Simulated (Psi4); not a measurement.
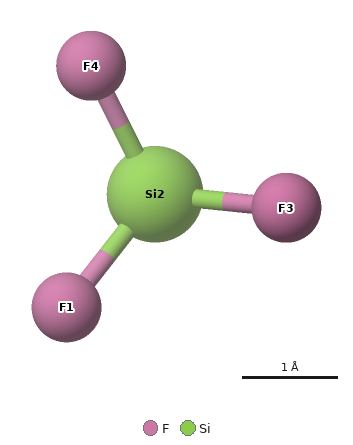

Figure 1. The structure (ball-and-stick view, seen at an oblique angle; atoms are numbered from 1 in the order of the input).

**Single-point calculation of SiF₃**

- system: SiF₃, multiplicity 2
- method: MN15/aug-cc-pVDZ, UKS (Psi4 1.11)

The geometry comes from this level: PBE0-D4/def2-TZVP.

Input (calc.dat)
```
memory 1600 MB

molecule geom {
  0 2
  F      0.784850    -0.507040     1.151700
  Si    -0.282750     0.213060     0.234280
  F     -0.994260    -0.892250    -0.644340
  F      0.492160     1.186230    -0.741640
  symmetry c1
}

set {
  basis                aug-cc-pVDZ
  reference            uks
  puream               true
  scf_type             pk
  dft_radial_points    99
  dft_spherical_points 590
  d_convergence        1e-06
  e_convergence        1e-06
  maxiter              100
}

E, wfn = energy("mn15", return_wfn=True)
```

Machine: 1 thread of AMD EPYC (Zen 3), 24 GiB of memory available, shared host.

Launched with:
```bash
psi4 -i calc.dat -o calc.out -n 1
```

The program's output
```
Psi4 1.11 release

   => Loading Basis Set <=

    Name: AUG-CC-PVDZ
    Role: ORBITAL
    Keyword: BASIS

         ---------------------------------------------------------
                                   SCF
                              UKS Reference
                        1 Threads,   1525 MiB Core
         ---------------------------------------------------------

  ==> Geometry <==

    Molecular point group: c1
    Full point group: C1

    Geometry (in Angstrom), charge = 0, multiplicity = 2:

       Center              X                  Y                   Z               Mass
    ------------   -----------------  -----------------  -----------------  -----------------
         F            0.814726587811    -0.529552841022     1.126944962007    18.998403162730
         SI          -0.252873412189     0.190547158978     0.209524962007    27.976926534650
         F           -0.964383412189    -0.914762841022    -0.669095037993    18.998403162730
         F            0.522036587811     1.163717158978    -0.766395037993    18.998403162730

  Running in c1 symmetry.

  Rotational constants: A =      0.24749  B =      0.24742  C =      0.13570 [cm^-1]
  Rotational constants: A =   7419.59682  B =   7417.31794  C =   4068.29373 [MHz]
  Nuclear repulsion =  176.798451223300987

  Charge       = 0
  Multiplicity = 2
  Electrons    = 41
  Nalpha       = 21
  Nbeta        = 20

  ==> Algorithm <==

  SCF Algorithm Type is PK.
  DIIS enabled.
  MOM disabled.
  Fractional occupation disabled.
  Guess Type is SAD.
  Energy threshold   = 1.00e-06
  Density threshold  = 1.00e-06
  Integral threshold = 1.00e-12

  ==> Primary Basis <==

  Basis Set: AUG-CC-PVDZ
    Blend: AUG-CC-PVDZ
    Number of shells: 38
    Number of basis functions: 96
    Number of Cartesian functions: 104
    Spherical Harmonics?: true
    Max angular momentum: 2

  ==> DFT Potential <==

   => LibXC <=

    Version 7.1.2

   => Composite Functional: MN15 <=

   MN15 Hybrid Meta-GGA Exchange-Correlation Functional

    Deriv               =              1
    GGA                 =           TRUE
    Meta                =           TRUE

    Exchange Hybrid     =           TRUE
    MP2 Hybrid          =          FALSE

   => Exchange Functionals <=

    1.0000   XC_HYB_MGGA_X_MN15

   => Exact (HF) Exchange <=

    0.4400               HF

   => Correlation Functionals <=

    1.0000   XC_MGGA_C_MN15

   => LibXC Density Thresholds  <==

    XC_MGGA_C_MN15:  1.00E-15
    XC_HYB_MGGA_X_MN15:  1.00E-15

   => Molecular Quadrature <=

    Radial Scheme          =       TREUTLER
    Pruning Scheme         =           NONE
    Nuclear Scheme         =       TREUTLER

    Blocking Scheme        =         OCTREE
    BS radius alpha        =              1
    Pruning alpha          =              1
    Radial Points          =             99
    Spherical Points       =            590
    Total Points           =         228401
    Total Blocks           =           1704
    Max Points             =            256
    Max Functions          =             96
    Weights Tolerance      =       1.00E-15

  ==> Integral Setup <==

  Using in-core PK algorithm.
   Calculation information:
      Number of atoms:                   4
      Number of AO shells:              38
      Number of primitives:            128
      Number of atomic orbitals:       104
      Number of basis functions:        96

      Integral cutoff                 1.00e-12
      Number of threads:                 1

  Performing in-core PK
  Using 21682992 doubles for integral storage.
  We computed 272420 shell quartets total.
  Whereas there are 274911 unique shell quartets.

  ==> DiskJK: Disk-Based J/K Matrices <==

    J tasked:                  Yes
    K tasked:                  Yes
    wK tasked:                  No
    Memory [MiB]:              648
    Schwarz Cutoff:          1E-12

  Cached 33.3% of DFT collocation blocks in 0.442 [GiB].

  Minimum eigenvalue in the overlap matrix is 1.0713283855E-03.
  Reciprocal condition number of the overlap matrix is 1.8618203287E-04.
    Using symmetric orthogonalization.

  ==> Pre-Iterations <==

  SCF Guess: Superposition of Atomic Densities via on-the-fly atomic UHF (no occupation information).

   -------------------------
    Irrep   Nso     Nmo
   -------------------------
     A         96      96
   -------------------------
    Total      96      96
   -------------------------

  ==> Iterations <==

                        Total Energy        Delta E     RMS |[F,P]|

   @UKS iter SAD:  -588.27344945362120   -5.88273e+02   0.00000e+00
   @UKS iter   1:  -588.68007706150206   -4.06628e-01   6.97447e-03 ADIIS/DIIS
   @UKS iter   2:  -588.53817664712290    1.41900e-01   1.00757e-02 ADIIS/DIIS
   @UKS iter   3:  -588.82197430679844   -2.83798e-01   1.96530e-04 ADIIS/DIIS
   @UKS iter   4:  -588.82212115115749   -1.46844e-04   5.48202e-05 DIIS
   @UKS iter   5:  -588.82213767190512   -1.65207e-05   7.76735e-06 DIIS
   @UKS iter   6:  -588.82213854768361   -8.75778e-07   2.69703e-06 DIIS
   @UKS iter   7:  -588.82213862328467   -7.56011e-08   5.11041e-07 DIIS
  Energy and wave function converged.

  ==> Post-Iterations <==

   Electrons on quadrature grid:
      Nalpha   =   20.9999988954 ; deviation = -1.105e-06
      Nbeta    =   19.9999989089 ; deviation = -1.091e-06
      Ntotal   =   40.9999978043 ; deviation = -2.196e-06

   @Spin Contamination Metric:   1.150633286E-03
   @S^2 Expected:                7.500000000E-01
   @S^2 Observed:                7.511506333E-01
   @S   Expected:                5.000000000E-01
   @S   Observed:                5.000000000E-01

    Orbital Energies [Eh]
    ---------------------

    Alpha Occupied:

       1A    -65.436315     2A    -24.337381     3A    -24.337370
       4A    -24.337350     5A     -5.292945     6A     -3.821541
       7A     -3.820221     8A     -3.820220     9A     -1.285617
      10A     -1.255265    11A     -1.255243    12A     -0.657815
      13A     -0.590783    14A     -0.590767    15A     -0.563371
      16A     -0.535172    17A     -0.535164    18A     -0.510113
      19A     -0.510096    20A     -0.493102    21A     -0.297286

    Alpha Virtual:

      22A      0.030296    23A      0.030323    24A      0.052570
      25A      0.060400    26A      0.097613    27A      0.097632
      28A      0.161138    29A      0.185920    30A      0.185921
      31A      0.191161    32A      0.228333    33A      0.228346
      34A      0.263916    35A      0.268856    36A      0.293083
      37A      0.293091    38A      0.302222    39A      0.302225
      40A      0.315876    41A      0.328855    42A      0.328893
      43A      0.355916    44A      0.466151    45A      0.466159
      46A      0.469530    47A      0.554426    48A      0.554428
      49A      0.576284    50A      0.594776    51A      0.594795
      52A      0.749844    53A      0.799664    54A      0.799669
      55A      1.119774    56A      1.133580    57A      1.171590
      58A      1.171677    59A      1.246410    60A      1.246427
      61A      1.325049    62A      1.325050    63A      1.333326
      64A      1.333394    65A      1.348830    66A      1.349669
      67A      1.389295    68A      1.389337    69A      1.417823
      70A      1.441065    71A      1.441101    72A      1.481902
      73A      1.718325    74A      1.724884    75A      1.724943
      76A      1.841199    77A      1.984367    78A      1.984414
      79A      2.777197    80A      2.797728    81A      2.797987
      82A      4.336909    83A      4.369020    84A      4.390558
      85A      4.390617    86A      4.397538    87A      4.397585
      88A      4.503704    89A      4.503751    90A      4.523059
      91A      4.523125    92A      4.555790    93A      4.562750
      94A      4.579192    95A      4.579478    96A      4.579546

    Beta Occupied:

       1A    -65.433934     2A    -24.335781     3A    -24.335771
       4A    -24.335748     5A     -5.289822     6A     -3.819066
       7A     -3.819065     8A     -3.815380     9A     -1.281770
      10A     -1.251575    11A     -1.251553    12A     -0.647275
      13A     -0.583305    14A     -0.583290    15A     -0.551870
      16A     -0.529733    17A     -0.529726    18A     -0.506820
      19A     -0.506802    20A     -0.491929

    Beta Virtual:

      21A     -0.096649    22A      0.057709    23A      0.057717
      24A      0.062300    25A      0.077607    26A      0.133137
      27A      0.133174    28A      0.166599    29A      0.191820
      30A      0.191821    31A      0.233527    32A      0.233952
      33A      0.233959    34A      0.277623    35A      0.282712
      36A      0.300917    37A      0.300920    38A      0.316810
      39A      0.325639    40A      0.325649    41A      0.350898
      42A      0.350946    43A      0.374568    44A      0.488679
      45A      0.488702    46A      0.517324    47A      0.581793
      48A      0.581809    49A      0.621728    50A      0.621737
      51A      0.644551    52A      0.787921    53A      0.839094
      54A      0.839111    55A      1.125308    56A      1.131482
      57A      1.171107    58A      1.171194    59A      1.267477
      60A      1.267513    61A      1.327592    62A      1.327602
      63A      1.338445    64A      1.338500    65A      1.348143
      66A      1.353426    67A      1.396370    68A      1.396420
      69A      1.417488    70A      1.449040    71A      1.449079
      72A      1.491284    73A      1.737496    74A      1.762151
      75A      1.762197    76A      1.844040    77A      1.988829
      78A      1.988875    79A      2.791630    80A      2.811749
      81A      2.812006    82A      4.337702    83A      4.368676
      84A      4.390248    85A      4.390309    86A      4.399337
      87A      4.399382    88A      4.505684    89A      4.505736
      90A      4.524853    91A      4.524915    92A      4.555898
      93A      4.562015    94A      4.579556    95A      4.579624
      96A      4.582241

    Final Occupation by Irrep:
              A
    DOCC [    20 ]
    SOCC [     1 ]
    NA   [    21 ]
    NB   [    20 ]

  @UKS Final Energy:  -588.82213862328467

   => Energetics <=

    Nuclear Repulsion Energy =            176.7984512233009866
    One-Electron Energy =               -1170.4626891628277008
    Two-Electron Energy =                 434.6322177249285232
    DFT Exchange-Correlation Energy =     -29.7901184086863253
    Empirical Dispersion Energy =           0.0000000000000000
    VV10 Nonlocal Energy =                  0.0000000000000000
    Total Energy =                       -588.8221386232845589

  UHF NO Occupations:
  HONO-2 :   19  A 1.9998395
  HONO-1 :   20  A 1.9998163
  HONO-0 :   21  A 1.0000000
  LUNO+0 :   22  A 0.0001837
  LUNO+1 :   23  A 0.0001605
  LUNO+2 :   24  A 0.0001604
  LUNO+3 :   25  A 0.0000245

Computation Completed

Properties will be evaluated at   0.000000,   0.000000,   0.000000 [a0]

Properties computed using the SCF density matrix

 Multipole Moments:

 ------------------------------------------------------------------------------------
     Multipole            Electronic (a.u.)      Nuclear  (a.u.)        Total (a.u.)
 ------------------------------------------------------------------------------------

 L = 1.  Multiply by 2.5417464519 to convert [e a0] to [Debye]
 Dipole X            :          0.0202595           -0.3567990           -0.3365395
 Dipole Y            :         -0.0155056            0.2688580            0.2533524
 Dipole Z            :         -0.0169152            0.2956353            0.2787201
 Magnitude           :                                                    0.5051051

 ------------------------------------------------------------------------------------

	total time  =         27 seconds =       0.45 minutes

    Psi4 run time: 0:00:26.87
```

Summary

| quantity | value |
| --- | --- |
| outcome | converged |
| total energy | −588.822139 hartree |
| basis functions | 96 |
| ⟨S²⟩ | 0.751 |
| dipole moment | 1.28 D |
| wall time | 28 s |
| peak memory | 0.91 GiB |
